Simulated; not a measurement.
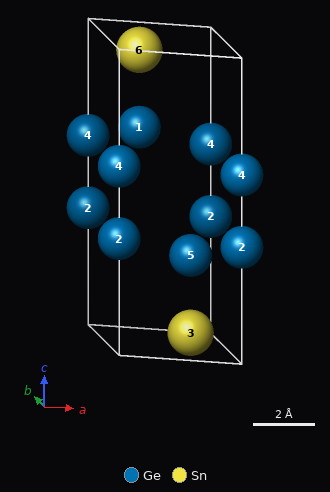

*The input geometry (spheres-only view of the cell of the calculation, seen slightly off an axis; atoms are numbered from 1 in the order of the input). An atom can appear more than once, as a periodic image.*

Single-point calculation, with input and output: SnGe$_{2}$

SnGe$_{2}$ (P-3m1, 6 atoms in the cell), computed with DFT, PBE, plane waves, PAW, no spin polarisation.

The structure was built on a prototype by a generator. The geometry comes from this level: r2SCAN. It belongs to a series of runs on one base structure; here: low cutoff and coarse mesh. Figures and captions count atoms from 1; the log counts them from 0 in places.

The input:
```yaml
crystal:
  lattice:
    - [4.2267946071, 0.0, 0.0]
    - [-2.1133973035, 3.6605115063, 0.0]
    - [0.0, 0.0, 10.4694348392]
  atoms:
    - { symbol: Ge, position: [0.3333333333, 0.6666666667, 0.6880136606] }
    - { symbol: Ge, position: [0.0, 0.0, 0.3817931794] }
    - { symbol: Sn, position: [0.6666666667, 0.3333333333, 0.0593106494] }
    - { symbol: Ge, position: [0.0, 0.0, 0.6182068206] }
    - { symbol: Ge, position: [0.6666666667, 0.3333333333, 0.3119863394] }
    - { symbol: Sn, position: [0.3333333333, 0.6666666667, 0.9406893506] }
kpoints:
  mp_grid: { grid: [6, 6, 2] }
  band_path:
    path:
      - [0.0, 0.0, 0.0]
      - [0.5, 0.0, 0.0]
      - [0.3333333333, 0.3333333333, 0.0]
      - [0.0, 0.0, 0.5]
      - [0.5, 0.0, 0.5]
      - [0.3333333333, 0.3333333333, 0.5]
      - [0.1, 0.0, 0.5]
    npoints: 1
hamiltonian:
  xc: pbe
scf:
  occupations: { method: fermi_dirac, width: 0.02 }
  n_extra_bands: 5
output:
  forces: true
  stress: true
  eigenvalues: true
basis:
  ecutwfc: 260
```

Hardware: 2 threads of Arm Neoverse V1, 24 GiB of memory available, shared host.

Command:
```bash
dft run input.yaml --threads 2 --pin off --max-ram 3686MiB --backend cpu --events-out ev --progress --plain --runs-dir out
```

The program's output:
```
Warning: basis.ecutwfc = 260 eV is below the records' recommended 420 eV, and the density's cutoff is lower with it unless basis.ecutrho_ratio is high enough to keep the records' density cutoff: compare with a run at a higher cutoff
scf.n_extra_bands = 5 over 42 filled bands (N_el = 84.0): the run solves 47 bands
Engine: dft, aarch64-unknown-linux-gnu
Pseudopotentials: kind: paw
Pseudopotential: Ge, paw, valence charge 14, recommended cutoff 420 eV (normal), Ge.paw
Pseudopotential: Sn, paw, valence charge 14, recommended cutoff 420 eV (normal), Sn.paw
Functional definition: PBE
  parameter kappa = 0.804
  parameter beta = 0.06672455060314922
  exchange = pbe_x(kappa = kappa, mu = beta*pi^2/3)
  correlation = pbe_c(beta = beta)
Crystal: 6 atoms, lattice volume = 161.986 Å³
Basis set: ecut = 260 eV, 1563 PW (Γ), exchange–correlation on 48×48×120 points (8 copies of the dense FFT grid, shifted against one another)
Bands: 47, of which v1, the nominal top of the filled ones, is band 42 counted from 1 (41 counted from 0)
Symmetry: 12 space group operations
Space group: P-3m1 (ITA 164), of the structure as read, at distance tolerance 5.5e-5 Å
k-points: 14 of 72
Non-local potential: Ge, projectors of the file, l = 0: 2, l = 1: 2, l = 2: 3, l = 3: 1
Non-local potential: Sn, projectors of the file, l = 0: 2, l = 1: 2, l = 2: 2, l = 3: 2
PAW form: soft (Blöchl's): semilocal exchange-correlation on the pseudo side does not see the compensation charge
PAW one-centre angular grid: Ge, 590 points (default); XC on 64 Gauss nodes
PAW one-centre angular grid: Sn, 590 points (default); XC on 64 Gauss nodes
Initial density: superposition of atomic densities (neutral atoms: chi_scale 0, normalization atom), corrected by the library's trained network
Initial wavefunctions: pseudopotential atomic-orbital guess
Functional: x = pbe(κ = 0.804, μ = 0.2195149727645171), c = pbe(β = 0.06672455060314922)
SCF iter   1: F=—  HF=-29224.071555 eV  |F-HF|=—  |Δ(HF+E_count)|=         —  Δρ=6.32e-3  dr2=6.13e-2  ethr=1.77e-3  ⟨swp⟩=6.2  Hψ=2328  notcnv=0
preconditioner: auto → LDOS  [insulator: Δε(μ)=0.055 eV  Ē_g=20.316 eV  σ=0.020 eV  W_gap=0.54  n_scr=38 (ndim 8)  ℏωp=26.7 eV  f_vac=0.082  D(μ)=2.05/eV (n_scr^D=4)  ε∞_Penn≈2.7  β→1.0]
SCF iter   2: F=—  HF=-29224.036549 eV  |F-HF|=—  |Δ(HF+E_count)|=   3.50e-2  Δρ=1.42e-2  dr2=1.97e-1  ethr=7.30e-5  ⟨swp⟩=3.1  Hψ=2081  notcnv=0  defer=10
SCF iter   3: F=—  HF=-29223.789582 eV  |F-HF|=—  |Δ(HF+E_count)|=   2.47e-1  Δρ=8.39e-4  dr2=2.81e-3  ethr=7.30e-5  ⟨swp⟩=3.1  Hψ=1351  notcnv=0  defer=10
SCF iter   4: F=—  HF=-29223.786261 eV  |F-HF|=—  |Δ(HF+E_count)|=   3.32e-3  Δρ=2.18e-4  dr2=1.51e-4  ethr=3.35e-6  ⟨swp⟩=2.0  Hψ=1296  notcnv=0  defer=10
SCF iter   5: F=—  HF=-29223.786197 eV  |F-HF|=—  |Δ(HF+E_count)|=   6.39e-5  Δρ=8.25e-5  dr2=5.57e-5  ethr=1.79e-7  ⟨swp⟩=2.0  Hψ=1237  notcnv=0  defer=10
SCF iter   6: F=—  HF=-29223.786066 eV  |F-HF|=—  |Δ(HF+E_count)|=   1.31e-4  Δρ=2.36e-5  dr2=2.49e-6  ethr=6.63e-8  ⟨swp⟩=2.0  Hψ=786  notcnv=0  defer=10
SCF iter   7: F=—  HF=-29223.786066 eV  |F-HF|=—  |Δ(HF+E_count)|=   2.66e-7  Δρ=7.86e-6  dr2=4.43e-7  ethr=2.96e-9  ⟨swp⟩=2.0  Hψ=954  notcnv=0  defer=10
SCF iter   8: F=-29223.786066 eV  HF=-29223.786066 eV  |F-HF|=1.93e-8  |Δ(HF+E_count)|=   8.47e-9  Δρ=2.78e-6  dr2=1.93e-8  ethr=1.19e-10  ⟨swp⟩=7.8  Hψ=2336  notcnv=0
SCF 1 converged in 8 iterations: F = -29223.786066 eV  dr2 = 1.93e-8
  greatest PAW one-centre occupation: 0.997 electrons in one spin orbital (limit 2), on the Sn atom at site 5 (counted from 0), in its partial waves of l = 2
```

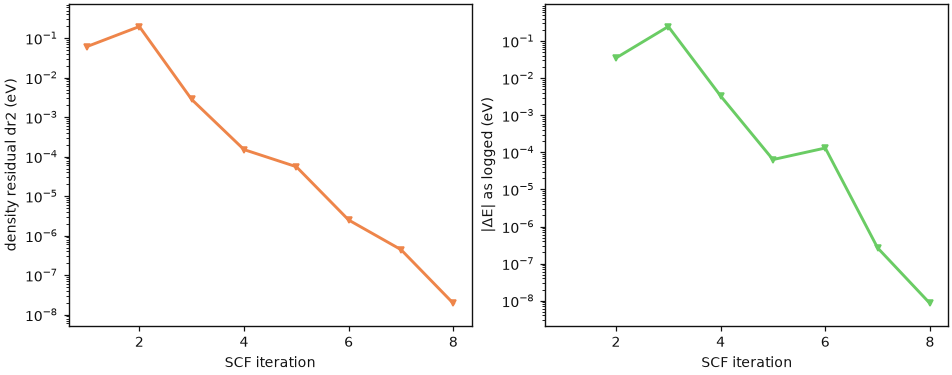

*Convergence of the self-consistent field: density residual dr2 and size of the energy change against the SCF iteration.*

The residual comes down, with one marked jump up, by a factor of about 3, at step 2.

```
NSCF: frozen V_eff on 7 k-points
SCF converged after 8 iterations
Free energy (F): -29223.786066 eV
Harris-Foulkes:  -29223.786066 eV  (|F-HF|=1.93e-8)
Internal energy: -29223.783412 eV  (E = F + TS)
E sigma→0 (E₀):  -29223.784739 eV
Entropy (-TS):   -0.002654 eV (-0.442 meV/atom)
Fermi energy:    8.043498 eV
--- Per-component energies (eV) ---
  E_band       = -902.674840
  E_kinetic    = 826.733782
  E_local      = -12521.315317  (includes V_loc(G=0)·N_el)
  E_nonlocal   = 1648.704580
  E_hartree    = 5823.572886
  E_xc         = -1065.976377
  E_vxc        = -448.653784  (∫ρ·V_xc dr)
  E_paw        = -16393.429941  (= ΣΔE_a)
  E_vpaw       = -2055.146492  (= ΣTr[D̂ρ^β])
  E_aug_tail   = -0.146497  (compensation charges beyond the density's cutoff)
  E_ewald      = -7541.926527
  E_smearing   = -0.002654  (= −TS)
  E_closure    = -0.000000  (closes the sum)
  Σ components = -29223.786066   (vs F -29223.786066, Δ=0.00e0)
--- Forces (eV/Å), atoms counted from 1 ---
  atom   1  Ge     0.00000000     0.00000000    -0.08274880
  atom   2  Ge    -0.00000000    -0.00000000    -0.08903304
  atom   3  Sn     0.00000000    -0.00000000     0.21493106
  atom   4  Ge     0.00000000     0.00000000     0.08903304
  atom   5  Ge    -0.00000000     0.00000000     0.08274880
  atom   6  Sn    -0.00000000     0.00000000    -0.21493106
  max |Σ_I F_I| component: 3.24e-17 eV/Å
--- Stress (GPa, compression-positive) ---
        2.046525      -0.000000      -0.000000
        0.000000       2.046525      -0.000000
       -0.000000      -0.000000       2.351137
  P = ⅓ Tr σ = 2.1481 GPa (21.481 kbar)
--- Band table (eV; the first three rows and the last of 14) ---
  k-point 0: bands = ["-17.6173", "-17.6173", "-17.5946", "-17.5946", "-17.5877", "-17.5643", "-17.5643", "-17.5472", "-17.5370", "-17.5370", "-17.5144", "-17.4428", "-17.4428", "-17.4289", "-17.4289", "-17.4237", "-17.4237", "-17.3903", "-17.3844", "-17.3844", "-13.8283", "-13.8283", "-13.6429", "-13.6429", "-13.5868", "-13.4403", "-13.3271", "-13.3271", "-13.2118", "-13.2118", "-3.9715", "-2.8833", "-2.2668", "2.0233", "2.4279", "6.5138", "6.5138", "6.7395", "7.0773", "7.0773", "7.2396", "8.0046", "8.6115", "8.6115", "9.4730", "10.3379", "10.3379"]
  k-point 1: bands = ["-17.6170", "-17.6170", "-17.6010", "-17.6002", "-17.6002", "-17.5707", "-17.5707", "-17.5328", "-17.5239", "-17.5239", "-17.5076", "-17.4439", "-17.4439", "-17.4302", "-17.4302", "-17.4264", "-17.4264", "-17.3812", "-17.3780", "-17.3780", "-13.8288", "-13.8288", "-13.6398", "-13.6398", "-13.5904", "-13.4321", "-13.3296", "-13.3296", "-13.2109", "-13.2109", "-3.8896", "-3.2305", "-1.8090", "0.8939", "4.6477", "4.8552", "6.4802", "6.4802", "7.1860", "7.1860", "7.4376", "7.7948", "8.4112", "8.4112", "10.3690", "10.8608", "10.8608"]
  k-point 2: bands = ["-17.6139", "-17.6122", "-17.5983", "-17.5954", "-17.5724", "-17.5486", "-17.5471", "-17.5430", "-17.5229", "-17.5225", "-17.5095", "-17.4533", "-17.4446", "-17.4342", "-17.4274", "-17.4066", "-17.4008", "-17.3842", "-17.3755", "-17.3714", "-13.8255", "-13.8047", "-13.6364", "-13.6138", "-13.5685", "-13.4511", "-13.3454", "-13.3325", "-13.2323", "-13.2046", "-3.7097", "-2.6271", "-1.9821", "1.7888", "2.3574", "4.6785", "5.0550", "6.0004", "6.3317", "6.7884", "7.4038", "7.9441", "8.7022", "8.9300", "10.0462", "10.5952", "10.8752"]
  k-point 13: bands = ["-17.6367", "-17.6367", "-17.6131", "-17.5795", "-17.5795", "-17.5488", "-17.5182", "-17.5182", "-17.4967", "-17.4900", "-17.4780", "-17.4780", "-17.4539", "-17.4539", "-17.4454", "-17.3853", "-17.3853", "-17.3518", "-17.3479", "-17.3479", "-13.8228", "-13.6330", "-13.6330", "-13.5254", "-13.5067", "-13.5067", "-13.4293", "-13.3643", "-13.3643", "-13.1974", "-1.6960", "-1.0843", "-1.0843", "0.3251", "1.0646", "1.0646", "4.1541", "4.1541", "4.7307", "5.3774", "5.4567", "5.4567", "10.4656", "10.4656", "10.8352", "10.9269", "11.4289"]
```

File bands.tsv:
```
# k_distance	band_0	band_1	band_2	band_3	band_4	band_5	band_6	band_7	band_8	band_9	band_10	band_11	band_12	band_13	band_14	band_15	band_16	band_17	band_18	band_19	band_20	band_21	band_22	band_23	band_24	band_25	band_26	band_27	band_28	band_29	band_30	band_31	band_32	band_33	band_34	band_35	band_36	band_37	band_38	band_39	band_40	band_41	band_42	band_43	band_44	band_45	band_46
# fermi_ev = 8.043498
# lock_threshold_ev = 1e-6
# [0, 0, 0] at k_distance = 0.000000
# [0.5, 0, 0] at k_distance = 0.858239
# [0.3333333333, 0.3333333333, 0] at k_distance = 1.353743
# [0, 0, 0.5] at k_distance = 2.389186
# [0.5, 0, 0.5] at k_distance = 3.247425
# [0.3333333333, 0.3333333333, 0.5] at k_distance = 3.742929
# [0.1, 0, 0.5] at k_distance = 4.589647
# levels_relative_to = fermi_ev
# free_energy_ev = -29223.786066
# largest_residual_norms_ev = 4.593e-4 4.790e-4 4.903e-4 4.734e-4 5.382e-4 5.179e-4 4.971e-4 5.179e-4 4.473e-4 4.667e-4 4.781e-4 4.884e-4 5.385e-4 4.330e-4 5.166e-4 4.438e-4 5.048e-4 4.839e-4 4.518e-4 4.635e-4 6.507e-4 7.194e-4 6.472e-4 6.288e-4 6.075e-4 6.807e-4 6.874e-4 6.229e-4 6.908e-4 6.858e-4 6.710e-4 6.021e-4 8.100e-4 8.312e-4 1.012e-3 9.035e-4 7.509e-4 7.855e-4 7.892e-4 8.438e-4 1.131e-3 1.214e-3 6.397e-4 1.529e-3 1.273e-3 5.652e-4 1.190e-3
0.000000	-25.660801	-25.660801	-25.638060	-25.638060	-25.631167	-25.607822	-25.607822	-25.590699	-25.580535	-25.580535	-25.557941	-25.486316	-25.486316	-25.472389	-25.472389	-25.467183	-25.467183	-25.433820	-25.427882	-25.427882	-21.871809	-21.871809	-21.686428	-21.686428	-21.630255	-21.483847	-21.370635	-21.370635	-21.255346	-21.255346	-12.014989	-10.926801	-10.310280	-6.020156	-5.615611	-1.529654	-1.529654	-1.303949	-0.966218	-0.966218	-0.803870	-0.038879	0.568021	0.568021	1.429548	2.294384	2.294384
0.858239	-25.661073	-25.644927	-25.641074	-25.630741	-25.623269	-25.605037	-25.585697	-25.580390	-25.575674	-25.560791	-25.529823	-25.519900	-25.507230	-25.471420	-25.470246	-25.458818	-25.441901	-25.402605	-25.393928	-25.379485	-21.856700	-21.716652	-21.686552	-21.639295	-21.532186	-21.498917	-21.453850	-21.423883	-21.380255	-21.241937	-10.275693	-9.656660	-8.497344	-8.106390	-7.200842	-6.419597	-2.955793	-2.955593	-2.850548	-2.796338	-2.036381	-1.193896	0.532455	0.612137	0.992689	1.871033	3.141797
1.353743	-25.678455	-25.678455	-25.663787	-25.629121	-25.629121	-25.599573	-25.562344	-25.562344	-25.541077	-25.537199	-25.529519	-25.529519	-25.514472	-25.494684	-25.494684	-25.458055	-25.458055	-25.387353	-25.387353	-25.384872	-21.868303	-21.682125	-21.682125	-21.572234	-21.548534	-21.548534	-21.476555	-21.411218	-21.411218	-21.239925	-9.741242	-9.130670	-9.130670	-7.706157	-6.954170	-6.954170	-4.130980	-4.130980	-3.658655	-2.127238	-2.127238	-2.069830	1.200503	1.218715	1.218715	4.570502	4.784019
2.389186	-25.660475	-25.660475	-25.644472	-25.643723	-25.643723	-25.614197	-25.614197	-25.576333	-25.567369	-25.567369	-25.551055	-25.487418	-25.487418	-25.473741	-25.473741	-25.469877	-25.469877	-25.424652	-25.421483	-25.421483	-21.872287	-21.872287	-21.683340	-21.683340	-21.633895	-21.475609	-21.373113	-21.373113	-21.254410	-21.254410	-11.933064	-11.274001	-9.852457	-7.149564	-3.395803	-3.188263	-1.563276	-1.563276	-0.857463	-0.857463	-0.605865	-0.248734	0.367693	0.367693	2.325484	2.817270	2.817270
3.247425	-25.656992	-25.647411	-25.645428	-25.626008	-25.614717	-25.600321	-25.582553	-25.559100	-25.558733	-25.545864	-25.510719	-25.506152	-25.505015	-25.478520	-25.467392	-25.452034	-25.432228	-25.398512	-25.389498	-25.382029	-21.855691	-21.714697	-21.682043	-21.633034	-21.534424	-21.492151	-21.453773	-21.422315	-21.376305	-21.240262	-10.289237	-9.510769	-8.970426	-7.453993	-7.353275	-6.537610	-3.388194	-3.377435	-2.878334	-2.266256	-1.355602	-0.962800	-0.214826	0.572099	1.491411	2.093255	2.488785
3.742929	-25.680178	-25.680178	-25.656569	-25.622967	-25.622967	-25.592331	-25.561660	-25.561660	-25.540198	-25.533524	-25.521461	-25.521461	-25.497445	-25.497445	-25.488890	-25.428765	-25.428765	-25.395265	-25.391440	-25.391440	-21.866300	-21.676459	-21.676459	-21.568901	-21.550169	-21.550169	-21.472832	-21.407795	-21.407795	-21.240885	-9.739528	-9.127792	-9.127792	-7.718413	-6.978923	-6.978923	-3.889398	-3.889398	-3.312771	-2.666095	-2.586774	-2.586774	2.422100	2.422100	2.791677	2.883357	3.385413
4.589647	-25.656285	-25.652536	-25.651008	-25.640788	-25.633144	-25.609285	-25.600576	-25.581593	-25.567581	-25.566893	-25.552322	-25.491989	-25.486032	-25.476574	-25.473228	-25.459139	-25.457545	-25.438198	-25.425632	-25.418310	-21.871665	-21.863578	-21.681508	-21.675177	-21.629860	-21.481882	-21.378042	-21.372716	-21.260499	-21.252530	-11.839032	-11.176779	-9.747131	-7.160073	-3.712606	-3.456335	-2.239651	-1.750966	-1.588380	-1.069032	-0.460521	0.239424	0.242853	0.702667	1.940445	2.606740	2.747264
```

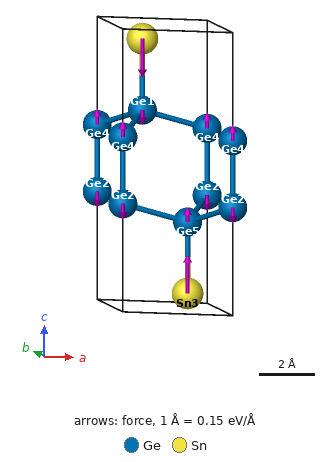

*Forces on the atoms as pink arrows (ball-and-stick view of the cell of the calculation, seen slightly off an axis; atoms are numbered from 1 in the order of the input).*

The largest act on Sn3, Sn6 (0.21 eV/Å); Ge2, Ge4 (0.09 eV/Å); Ge1, Ge5 (0.08 eV/Å). The geometry is not a stationary point of this energy.

Key numbers:

| quantity | value |
| --- | --- |
| outcome | converged |
| space group (tolerance 0.01 Å) | P-3m1 (164) |
| electrons treated | 84 |
| free energy | −29223.7861 eV |
| Fermi energy | 8.043 eV |
| band gap | none (metallic) |
| pressure | 2.15 GPa |
| largest force (length of the vector) | 0.215 eV/Å |
| wall time | 2.6 s (CPU time 5 s) |
| peak memory | 0.37 GiB |

Notes:

The program warns: the cutoff is below the recommended one.
